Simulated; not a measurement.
# Br2Cl3: a trial structure relaxed, part 2 of 3

Where does Br2Cl3 go from the start given, A-type sesquioxide type (P-3m1, No. 164)?

DFT PBE, scalar-relativistic, plane waves, PAW. Earlier steps stand in the parts before.

## (3) Full relaxation

input.yaml reads:

```yaml
crystal:
  lattice:
    - [5.4367777587, 0.0, 0.0]
    - [-2.7183888793, 4.7083876537, 0.0]
    - [0.0, 0.0, 8.4587430611]
  atoms:
    - { symbol: Br, position: [0.3333333333, 0.6666666667, 0.245] }
    - { symbol: Br, position: [0.6666666667, 0.3333333333, 0.755] }
    - { symbol: Cl, position: [0.0, 0.0, 0.0] }
    - { symbol: Cl, position: [0.3333333333, 0.6666666667, 0.645] }
    - { symbol: Cl, position: [0.6666666667, 0.3333333333, 0.355] }
basis:
  ecutwfc: 420
kpoints:
  mp_grid: { grid: [12, 12, 6] }
hamiltonian:
  xc: pbe
scf:
  occupations: { method: gaussian, width: 0.1 }
output:
  forces: true
  stress: true
  eigenvalues: true
relax:
  adjacent_minimum: "off"
  f_tol: 0.01
  max_steps: 80
  cell: { stress_tol: 0.05 }
```

Started as:

```console
dft run input.yaml --threads 1 --pin off --max-ram 2560MiB --backend cpu --events-out ev --progress --plain --runs-dir out
```

Output:

```text
Warning: RAYON_NUM_THREADS=1 ignored (pool sized by the plan → 1); use --threads N
Engine: dft, aarch64-unknown-linux-gnu
Pseudopotentials: kind: paw
Pseudopotential: Br, paw, valence charge 7, recommended cutoff 420 eV (normal), Br.paw
Pseudopotential: Cl, paw, valence charge 7, recommended cutoff 420 eV (normal), Cl.paw
Functional definition: PBE
  parameter kappa = 0.804
  parameter beta = 0.06672455060314922
  exchange = pbe_x(kappa = kappa, mu = beta*pi^2/3)
  correlation = pbe_c(beta = beta)
Crystal: 5 atoms, lattice volume = 216.531 Å³
Basis set: ecut = 420 eV, 4163 PW (Γ), exchange–correlation on 80×80×120 points (8 copies of the dense FFT grid, shifted against one another)
Bands: 23, of which v1, the nominal top of the filled ones, is band 18 counted from 1 (17 counted from 0)
Symmetry: 12 space group operations
Space group: P-3m1 (ITA 164), of the structure as read, at distance tolerance 6.0e-5 Å
k-points: 100 of 864
Non-local potential: Br, projectors of the file, l = 0: 2, l = 1: 2, l = 2: 2
Non-local potential: Cl, projectors of the file, l = 0: 2, l = 1: 2, l = 2: 2
PAW form: soft (Blöchl's): semilocal exchange-correlation on the pseudo side does not see the compensation charge
PAW one-centre angular grid: Br, 110 points (default); XC on 64 Gauss nodes
PAW one-centre angular grid: Cl, 110 points (default); XC on 64 Gauss nodes
Initial density: superposition of atomic densities (neutral atoms: chi_scale 0, normalization atom), corrected by the library's trained network
Initial wavefunctions: pseudopotential atomic-orbital guess
Functional: x = pbe(κ = 0.804, μ = 0.2195149727645171), c = pbe(β = 0.06672455060314922)
SCF iter   1: F=—  HF=-8800.270526 eV  |F-HF|=—  |Δ(HF+E_count)|=         —  Δρ=5.40e-3  dr2=2.20e-1  ethr=1.77e-3  ⟨swp⟩=8.4  Hψ=12039  notcnv=0
preconditioner: auto → LDOS  [metal: Δε(μ)=0.002 eV  Ē_g=9.150 eV  σ=0.100 eV  W_gap=0.01  n_scr=34 (ndim 8)  ℏωp=14.9 eV  f_vac=0.151  D(μ)=22.72/eV (n_scr^D=298)  β→1.0]
SCF iter   2: F=—  HF=-8800.263422 eV  |F-HF|=—  |Δ(HF+E_count)|=   7.10e-3  Δρ=3.09e-3  dr2=6.56e-2  ethr=6.27e-4  ⟨swp⟩=1.6  Hψ=3158  notcnv=0
SCF iter   3: F=—  HF=-8800.262274 eV  |F-HF|=—  |Δ(HF+E_count)|=   1.15e-3  Δρ=2.16e-3  dr2=8.94e-3  ethr=1.87e-4  ⟨swp⟩=1.0  Hψ=2300  notcnv=0
SCF iter   4: F=—  HF=-8800.260895 eV  |F-HF|=—  |Δ(HF+E_count)|=   1.38e-3  Δρ=4.21e-4  dr2=9.58e-4  ethr=2.55e-5  ⟨swp⟩=1.0  Hψ=2300  notcnv=0
SCF iter   5: F=—  HF=-8800.260900 eV  |F-HF|=—  |Δ(HF+E_count)|=   4.97e-6  Δρ=3.27e-4  dr2=5.99e-4  ethr=2.74e-6  ⟨swp⟩=1.0  Hψ=2300  notcnv=0
SCF iter   6: F=—  HF=-8800.260865 eV  |F-HF|=—  |Δ(HF+E_count)|=   3.52e-5  Δρ=2.23e-4  dr2=3.20e-4  ethr=1.71e-6  ⟨swp⟩=1.0  Hψ=2300  notcnv=0
SCF iter   7: F=—  HF=-8800.260832 eV  |F-HF|=—  |Δ(HF+E_count)|=   3.29e-5  Δρ=8.38e-5  dr2=3.73e-5  ethr=9.15e-7  ⟨swp⟩=1.0  Hψ=2300  notcnv=0
SCF iter   8: F=—  HF=-8800.260886 eV  |F-HF|=—  |Δ(HF+E_count)|=   5.41e-5  Δρ=1.35e-5  dr2=5.26e-7  ethr=1.07e-7  ⟨swp⟩=1.0  Hψ=2300  notcnv=0
SCF iter   9: F=-8800.260886 eV  HF=-8800.260886 eV  |F-HF|=6.41e-8  |Δ(HF+E_count)|=   2.80e-7  Δρ=5.17e-6  dr2=8.89e-8  ethr=2.86e-10  ⟨swp⟩=7.0  Hψ=11931  notcnv=0
SCF 1 converged in 9 iterations: F = -8800.260886 eV  dr2 = 8.89e-8
relax step   1: F+E_penalty+E_count = -8800.26088640 eV  Δ(F+E_penalty+E_count) = +0.000e0 eV  max|allowed force component| = 3.908e-1 eV/Å  Δτ_max = 0.0000 Å  P = -3.162 GPa  Ω = 216.531 Å³  (9 SCF iters, dr2 threshold 1.00e-7 eV, accepted)
Crystal: 5 atoms, lattice volume = 195.866 Å³
Basis set: ecut = 420 eV, 3825 PW (Γ), exchange–correlation on 80×80×120 points (8 copies of the dense FFT grid, shifted against one another)
Initial density: handed on by an earlier stage of this run
Initial wavefunctions: those handed on with the density
iter 1 solved again at ethr=1.90e-3 eV; its pass at ethr=3.10e-3 eV (dr2=6.63e-1 eV) is discarded
SCF iter   1: F=—  HF=-8800.902189 eV  |F-HF|=—  |Δ(HF+E_count)|=         —  Δρ=1.19e-2  dr2=6.63e-1  ethr=1.90e-3  ⟨swp⟩=1.0  Hψ=15592  notcnv=0
preconditioner: auto → LDOS  [metal: Δε(μ)=0.002 eV  Ē_g=9.434 eV  σ=0.100 eV  W_gap=0.01  n_scr=22 (ndim 8)  ℏωp=15.7 eV  f_vac=0.132  D(μ)=16.65/eV (n_scr^D=196)  β→1.0]
SCF iter   2: F=—  HF=-8800.865331 eV  |F-HF|=—  |Δ(HF+E_count)|=   3.69e-2  Δρ=8.08e-3  dr2=1.47e-1  ethr=1.89e-3  ⟨swp⟩=1.9  Hψ=2420  notcnv=0
SCF iter   3: F=—  HF=-8800.850732 eV  |F-HF|=—  |Δ(HF+E_count)|=   1.46e-2  Δρ=3.58e-3  dr2=5.86e-2  ethr=4.20e-4  ⟨swp⟩=2.0  Hψ=2595  notcnv=0
SCF iter   4: F=—  HF=-8800.846399 eV  |F-HF|=—  |Δ(HF+E_count)|=   4.33e-3  Δρ=8.46e-4  dr2=4.20e-3  ethr=1.67e-4  ⟨swp⟩=1.0  Hψ=2556  notcnv=0
SCF iter   5: F=—  HF=-8800.846308 eV  |F-HF|=—  |Δ(HF+E_count)|=   9.07e-5  Δρ=5.81e-4  dr2=1.76e-3  ethr=1.20e-5  ⟨swp⟩=1.0  Hψ=2798  notcnv=0
SCF iter   6: F=—  HF=-8800.846145 eV  |F-HF|=—  |Δ(HF+E_count)|=   1.63e-4  Δρ=3.59e-4  dr2=5.71e-4  ethr=5.02e-6  ⟨swp⟩=1.0  Hψ=2300  notcnv=0
SCF iter   7: F=—  HF=-8800.846046 eV  |F-HF|=—  |Δ(HF+E_count)|=   9.92e-5  Δρ=1.09e-4  dr2=5.75e-5  ethr=1.63e-6  ⟨swp⟩=1.0  Hψ=2309  notcnv=0
SCF iter   8: F=—  HF=-8800.846115 eV  |F-HF|=—  |Δ(HF+E_count)|=   6.97e-5  Δρ=4.72e-5  dr2=1.08e-5  ethr=1.64e-7  ⟨swp⟩=2.0  Hψ=3621  notcnv=0
SCF iter   9: F=—  HF=-8800.846115 eV  |F-HF|=—  |Δ(HF+E_count)|=   6.65e-7  Δρ=1.36e-5  dr2=8.49e-7  ethr=3.09e-8  ⟨swp⟩=1.0  Hψ=2300  notcnv=0
SCF iter  10: F=-8800.846115 eV  HF=-8800.846115 eV  |F-HF|=2.22e-8  |Δ(HF+E_count)|=   4.91e-9  Δρ=3.05e-6  dr2=3.61e-8  ethr=1.43e-9  ⟨swp⟩=5.6  Hψ=9916  notcnv=0
SCF 2 converged in 10 iterations: F = -8800.846115 eV  dr2 = 3.61e-8
relax step   2: F+E_penalty+E_count = -8800.84611460 eV  Δ(F+E_penalty+E_count) = -5.852e-1 eV  max|allowed force component| = 6.172e-1 eV/Å  Δτ_max = 0.0749 Å  P = -3.259 GPa  Ω = 195.866 Å³  energy of the carried Pulay correction = +3.447e-4 eV  (10 SCF iters, dr2 threshold 5.00e-7 eV, accepted)
Crystal: 5 atoms, lattice volume = 178.233 Å³
Basis set: ecut = 420 eV, 3465 PW (Γ), exchange–correlation on 80×80×120 points (8 copies of the dense FFT grid, shifted against one another)
iter 1 solved again at ethr=1.86e-3 eV; its pass at ethr=3.10e-3 eV (dr2=6.52e-1 eV) is discarded
SCF iter   1: F=—  HF=-8801.523543 eV  |F-HF|=—  |Δ(HF+E_count)|=         —  Δρ=1.28e-2  dr2=6.52e-1  ethr=1.86e-3  ⟨swp⟩=1.0  Hψ=15731  notcnv=0
preconditioner: auto → LDOS  [metal: Δε(μ)=0.004 eV  Ē_g=9.725 eV  σ=0.100 eV  W_gap=0.02  n_scr=22 (ndim 8)  ℏωp=16.5 eV  f_vac=0.109  D(μ)=12.54/eV (n_scr^D=134)  β→1.0]
SCF iter   2: F=—  HF=-8801.472844 eV  |F-HF|=—  |Δ(HF+E_count)|=   5.07e-2  Δρ=6.72e-3  dr2=1.41e-1  ethr=1.86e-3  ⟨swp⟩=2.0  Hψ=2497  notcnv=0
SCF iter   3: F=—  HF=-8801.461591 eV  |F-HF|=—  |Δ(HF+E_count)|=   1.13e-2  Δρ=3.50e-3  dr2=4.53e-2  ethr=4.02e-4  ⟨swp⟩=3.0  Hψ=4324  notcnv=0
SCF iter   4: F=—  HF=-8801.457427 eV  |F-HF|=—  |Δ(HF+E_count)|=   4.16e-3  Δρ=6.00e-4  dr2=8.37e-4  ethr=1.29e-4  ⟨swp⟩=1.0  Hψ=2597  notcnv=0
SCF iter   5: F=—  HF=-8801.457430 eV  |F-HF|=—  |Δ(HF+E_count)|=   3.12e-6  Δρ=2.86e-4  dr2=3.23e-4  ethr=2.39e-6  ⟨swp⟩=2.1  Hψ=4149  notcnv=0
SCF iter   6: F=—  HF=-8801.457463 eV  |F-HF|=—  |Δ(HF+E_count)|=   3.28e-5  Δρ=1.88e-4  dr2=1.68e-4  ethr=9.24e-7  ⟨swp⟩=1.0  Hψ=2291  notcnv=0
SCF iter   7: F=—  HF=-8801.457438 eV  |F-HF|=—  |Δ(HF+E_count)|=   2.45e-5  Δρ=6.98e-5  dr2=2.35e-5  ethr=4.80e-7  ⟨swp⟩=1.0  Hψ=2291  notcnv=0
SCF iter   8: F=—  HF=-8801.457436 eV  |F-HF|=—  |Δ(HF+E_count)|=   2.57e-6  Δρ=1.89e-5  dr2=1.14e-6  ethr=6.71e-8  ⟨swp⟩=2.0  Hψ=3399  notcnv=0
SCF iter   9: F=-8801.457436 eV  HF=-8801.457436 eV  |F-HF|=4.36e-8  |Δ(HF+E_count)|=   7.77e-9  Δρ=7.28e-6  dr2=9.07e-8  ethr=1.43e-9  ⟨swp⟩=6.8  Hψ=10903  notcnv=0
SCF 3 converged in 9 iterations: F = -8801.457436 eV  dr2 = 9.07e-8
relax step   3: F+E_penalty+E_count = -8801.45743557 eV  Δ(F+E_penalty+E_count) = -6.113e-1 eV  max|allowed force component| = 6.349e-1 eV/Å  Δτ_max = 0.1282 Å  P = -2.916 GPa  Ω = 178.233 Å³  energy of the carried Pulay correction = +6.676e-4 eV  (9 SCF iters, dr2 threshold 5.00e-7 eV, accepted)
[... from here on, the SCF cycles and remarks between the steps are left out ...]
relax step   4: F+E_penalty+E_count = -8801.97475288 eV  Δ(F+E_penalty+E_count) = -5.173e-1 eV  max|allowed force component| = 4.111e-1 eV/Å  Δτ_max = 0.1953 Å  P = -1.643 GPa  Ω = 162.809 Å³  energy of the carried Pulay correction = +9.747e-4 eV  (9 SCF iters, dr2 threshold 5.00e-7 eV, accepted)
relax step   5: F+E_penalty+E_count = -8802.15363781 eV  Δ(F+E_penalty+E_count) = -1.789e-1 eV  max|allowed force component| = 1.557e-1 eV/Å  Δτ_max = 0.1947 Å  P = +0.203 GPa  Ω = 152.931 Å³  energy of the carried Pulay correction = +1.185e-3 eV  (8 SCF iters, dr2 threshold 5.00e-7 eV, accepted)
relax step   6: F+E_penalty+E_count = -8802.20277214 eV  Δ(F+E_penalty+E_count) = -4.913e-2 eV  max|allowed force component| = 3.254e-2 eV/Å  Δτ_max = 0.1811 Å  P = +0.132 GPa  Ω = 155.133 Å³  energy of the carried Pulay correction = +1.137e-3 eV  (8 SCF iters, dr2 threshold 5.00e-7 eV, accepted)
relax step   7: F+E_penalty+E_count = -8802.20667446 eV  Δ(F+E_penalty+E_count) = -3.902e-3 eV  max|allowed force component| = 6.039e-3 eV/Å  Δτ_max = 0.0591 Å  P = +0.038 GPa  Ω = 156.585 Å³  energy of the carried Pulay correction = +1.106e-3 eV  (8 SCF iters, dr2 threshold 8.18e-8 eV, accepted)
relax step   8: F+E_penalty+E_count = -8802.20714030 eV  Δ(F+E_penalty+E_count) = -4.658e-4 eV  max|allowed force component| = 2.205e-3 eV/Å  Δτ_max = 0.0087 Å  P = +0.027 GPa  Ω = 157.100 Å³  energy of the carried Pulay correction = +1.095e-3 eV  (7 SCF iters, dr2 threshold 5.31e-8 eV, accepted)
relax step   9: F+E_penalty+E_count = -8802.20868366 eV  Δ(F+E_penalty+E_count) = -1.543e-3 eV  max|allowed force component| = 7.664e-3 eV/Å  Δτ_max = 0.0346 Å  P = +0.009 GPa  Ω = 159.847 Å³  energy of the carried Pulay correction = +1.037e-3 eV  (8 SCF iters, dr2 threshold 4.43e-8 eV, accepted)
relax step  10: F+E_penalty+E_count = -8802.20901647 eV  Δ(F+E_penalty+E_count) = -3.328e-4 eV  max|allowed force component| = 6.306e-3 eV/Å  Δτ_max = 0.0163 Å  P = +0.007 GPa  Ω = 161.242 Å³  energy of the carried Pulay correction = +1.007e-3 eV  (8 SCF iters, dr2 threshold 7.09e-9 eV, accepted)
relax step  11: F+E_penalty+E_count = -8802.20913047 eV  Δ(F+E_penalty+E_count) = -1.140e-4 eV  max|allowed force component| = 2.109e-3 eV/Å  Δτ_max = 0.0147 Å  P = +0.003 GPa  Ω = 162.364 Å³  energy of the carried Pulay correction = +9.839e-4 eV  (9 SCF iters, accepted)
Basis set: ecut = 420 eV, 3179 PW (Γ), exchange–correlation on 64×64×120 points (8 copies of the dense FFT grid, shifted against one another)
Initial wavefunctions: pseudopotential atomic-orbital guess (no wavefunctions were taken with the density)
iter 1 solved again at ethr=5.52e-7 eV; its pass at ethr=3.10e-3 eV (dr2=1.93e-4 eV) is discarded
SCF iter   1: F=—  HF=-8802.208013 eV  |F-HF|=—  |Δ(HF+E_count)|=         —  Δρ=7.35e-5  dr2=1.01e-6  ethr=5.52e-7  ⟨swp⟩=3.9  Hψ=19610  notcnv=0
preconditioner: auto → LDOS  [metal: Δε(μ)=0.001 eV  Ē_g=10.162 eV  σ=0.100 eV  W_gap=0.01  n_scr=22 (ndim 8)  ℏωp=17.2 eV  f_vac=0.176  D(μ)=7.16/eV (n_scr^D=66)  β→1.0]
SCF iter   2: F=—  HF=-8802.208036 eV  |F-HF|=—  |Δ(HF+E_count)|=   2.35e-5  Δρ=5.80e-6  dr2=5.55e-8  ethr=2.87e-9  ⟨swp⟩=2.0  Hψ=4121  notcnv=0
SCF iter   3: F=—  HF=-8802.208036 eV  |F-HF|=—  |Δ(HF+E_count)|=   3.95e-9  Δρ=1.59e-6  dr2=9.25e-9  ethr=1.58e-10  ⟨swp⟩=2.5  Hψ=4031  notcnv=0
SCF iter   4: F=—  HF=-8802.208036 eV  |F-HF|=—  |Δ(HF+E_count)|=  1.49e-10  Δρ=9.21e-7  dr2=3.55e-9  ethr=2.64e-11  ⟨swp⟩=1.0  Hψ=2300  notcnv=0
SCF iter   5: F=—  HF=-8802.208036 eV  |F-HF|=—  |Δ(HF+E_count)|=  6.08e-10  Δρ=3.15e-7  dr2=3.98e-10  ethr=1.01e-11  ⟨swp⟩=1.5  Hψ=2829  notcnv=0
SCF iter   6: F=-8802.208036 eV  HF=-8802.208036 eV  |F-HF|=2.55e-11  |Δ(HF+E_count)|=  4.37e-11  Δρ=1.05e-7  dr2=2.92e-11  ethr=1.00e-12  ⟨swp⟩=4.8  Hψ=11838  notcnv=0
SCF 12 converged in 6 iterations: F = -8802.208036 eV  dr2 = 2.92e-11
relax step  12: F+E_penalty+E_count = -8802.20803610 eV  Δ(F+E_penalty+E_count) = +1.094e-3 eV  max|allowed force component| = 2.092e-3 eV/Å  Δτ_max = 0.0000 Å  P = +0.003 GPa  Ω = 162.364 Å³  stress off target by 5.68e-3 GPa  SCF on the basis re-selected at this cell (its energy is not comparable with the rows above)  (6 SCF iters)
basis re-selected at this cell: Δ(F+E_penalty+E_count) = +1.094e-3 eV, ΔP = -0.000 GPa vs the last step (what re-selecting the basis moved, of the pressure what is left beyond the Pulay correction that the steps carried, after the strain that the cell walked since its last selection, with what the two solves' SCF thresholds leave and, on support functions, any second-order correction that the steps lacked; it is no measure of the basis error at this ecutwfc). The dense FFT grid was sized anew with the basis: this SCF ran on 32×32×60 points, the steps before it on 40×40×60, so part of this shift can come from that change (see relax.cell in the input reference). This SCF's stress stands 5.68e-3 GPa from its target on what of the cell is left free (relax.cell.stress_tol is 5.00e-2 GPa) and its largest allowed force component is 2.09e-3 eV/Å (relax.f_tol is 1.00e-2 eV/Å): within both
SCF converged after 6 iterations
Free energy (F): -8802.208036 eV
Harris-Foulkes:  -8802.208036 eV  (|F-HF|=2.55e-11)
Internal energy: -8802.172226 eV  (E = F + TS)
E sigma→0 (E₀):  -8802.190131 eV
Entropy (-TS):   -0.035810 eV (-7.162 meV/atom)
Fermi energy:    0.853809 eV
--- Per-component energies (eV) ---
  E_band       = -166.890392
  E_kinetic    = 736.487874
  E_local      = -1592.076894  (includes V_loc(G=0)·N_el)
  E_nonlocal   = 226.126506
  E_hartree    = 518.124215
  E_xc         = -840.482544
  E_vxc        = -560.473556  (∫ρ·V_xc dr)
  E_paw        = -6470.643401  (= ΣΔE_a)
  E_vpaw       = -13.203005  (= ΣTr[D̂ρ^β])
  E_aug_tail   = 0.000285  (compensation charges beyond the density's cutoff)
  E_ewald      = -1379.708267
  E_smearing   = -0.035810  (= −TS)
  E_closure    = -0.000000  (closes the sum)
  Σ components = -8802.208036   (vs F -8802.208036, Δ=0.00e0)
--- Forces (eV/Å), atoms counted from 1 ---
  atom   1  Br    -0.00000000     0.00000000     0.00209158
  atom   2  Br     0.00000000    -0.00000000    -0.00209158
  atom   3  Cl     0.00000000     0.00000000     0.00000000
  atom   4  Cl    -0.00000000     0.00000000     0.00121923
  atom   5  Cl     0.00000000    -0.00000000    -0.00121923
  max |Σ_I F_I| component: 2.31e-17 eV/Å
--- Stress (GPa, compression-positive) ---
        0.001033       0.000000       0.000000
        0.000000       0.001033       0.000000
        0.000000       0.000000       0.005675
  P = ⅓ Tr σ = 0.0026 GPa (0.026 kbar)
--- Band table (eV; the first three rows and the last of 100) ---
  k-point 0: bands = ["-14.8406", "-14.7072", "-12.3465", "-12.1358", "-11.9990", "-3.1649", "-3.1649", "-3.0893", "-3.0893", "-2.2249", "-1.9134", "-0.8986", "-0.8986", "-0.1301", "0.1243", "0.3509", "0.3509", "0.3726", "1.1135", "1.1135", "6.6943", "8.9848", "9.6209"]
  k-point 1: bands = ["-14.8382", "-14.7099", "-12.3465", "-12.1343", "-12.0002", "-3.1619", "-3.1619", "-3.0924", "-3.0924", "-2.2052", "-1.9284", "-0.8977", "-0.8977", "-0.1354", "0.1269", "0.3470", "0.3470", "0.3552", "1.1170", "1.1170", "6.8263", "9.0236", "9.6711"]
  k-point 2: bands = ["-14.8330", "-14.7156", "-12.3464", "-12.1313", "-12.0027", "-3.1549", "-3.1549", "-3.0996", "-3.0996", "-2.1557", "-1.9684", "-0.8961", "-0.8961", "-0.1518", "0.1492", "0.3097", "0.3393", "0.3393", "1.1239", "1.1239", "7.1521", "9.1020", "9.4228"]
  k-point 99: bands = ["-13.6481", "-13.6481", "-13.5866", "-13.5866", "-12.3490", "-4.1320", "-3.8629", "-2.0339", "-2.0339", "-1.4487", "-1.4487", "-0.8623", "-0.8623", "-0.5418", "-0.5418", "-0.2268", "0.7183", "0.7183", "2.0139", "2.0994", "7.7759", "8.3426", "9.8239"]
--- Relaxed structure (11 steps of the walk, 11 accepted, 1 SCFs on fresh bases) ---
  F+E_penalty+E_count = -8802.20803610 eV   max|allowed force component| = 2.092e-3 eV/Å   (the final SCF, on the basis selected at the relaxed cell)
  cell:  # Å, volume = 162.3637 Å³
    - [4.676766565206546, -2.483218933795071e-11, -8.812424706146053e-17]
    - [-2.3383832825817685, 4.050198653050979, 4.406212353073027e-17]
    - [-1.37107013829664e-16, 7.279342849794544e-28, 8.571698785166275]
  atoms:
    - { symbol: Br, position: [0.3333333333333333, 0.6666666666666665, 0.21652149074583502] }
    - { symbol: Br, position: [0.6666666666666665, 0.33333333333333326, 0.7834785092541648] }
    - { symbol: Cl, position: [-1.5719163946183033e-33, -5.372089512763603e-34, -8.408301564582572e-19] }
    - { symbol: Cl, position: [0.3333333333333333, 0.6666666666666665, 0.7510309787763366] }
    - { symbol: Cl, position: [0.6666666666666665, 0.33333333333333326, 0.2489690212236633] }
```

It took 4.4 min on 1 thread of Arm Neoverse V2, shared host; peak memory 0.7 GiB.

Relaxation path:

```
step  energy from step 1 (eV/cell)  largest force component (eV/Å)  pressure (GPa)  volume (Å³)
   1                        0.0000                          0.3908           -3.16       216.53
   2                       -0.5852                          0.6172           -3.26       195.87
   3                       -1.1966                          0.6349           -2.92       178.23
   4                       -1.7139                          0.4111           -1.64       162.81
   5                       -1.8928                          0.1557            0.20       152.93
   6                       -1.9419                          0.0325            0.13       155.13
   7                       -1.9458                          0.0060            0.04       156.58
   8                       -1.9463                          0.0022            0.03       157.10
   9                       -1.9478                          0.0077            0.01       159.85
  10                       -1.9481                          0.0063            0.01       161.24
  11                       -1.9482                          0.0021            0.00       162.36
  12                       -1.9471                          0.0021            0.00       162.36
```

Step 1 is the start. Step 12 repeats the geometry before it on a plane-wave basis chosen anew for that cell, so its energy need not be comparable with the rows above.

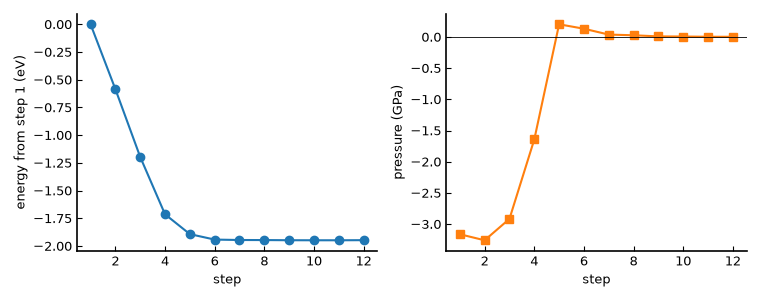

Energy and pressure along the relaxation.

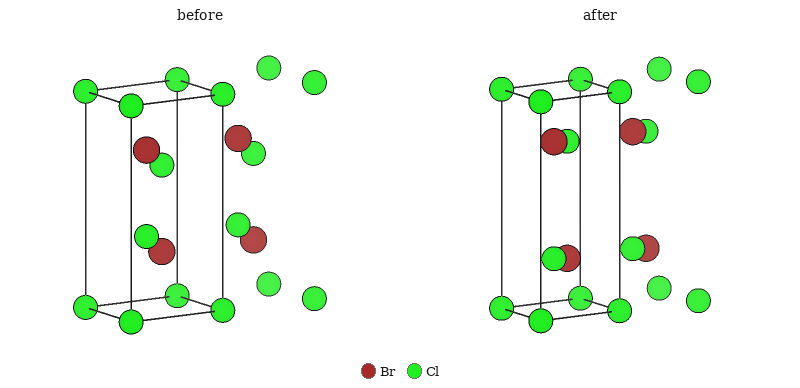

Before and after, at one scale.

|  | before | after | change |
| --- | --- | --- | --- |
| a (Å) | 5.437 | 4.677 | -14.0 % |
| b (Å) | 5.437 | 4.677 | -14.0 % |
| c (Å) | 8.459 | 8.572 | +1.3 % |
| volume (Å³/atom) | 43.31 | 32.47 | -25.0 % |
| shortest distance (Å) | 3.274 | 2.714 | -17.1 % |
| space group (0.01 Å) | P-3m1 | P-3m1 | same |

Forces and stress were held to the start's 12 operations: a distortion of lower symmetry was not tested.

(Continued in part 3 of 3.)
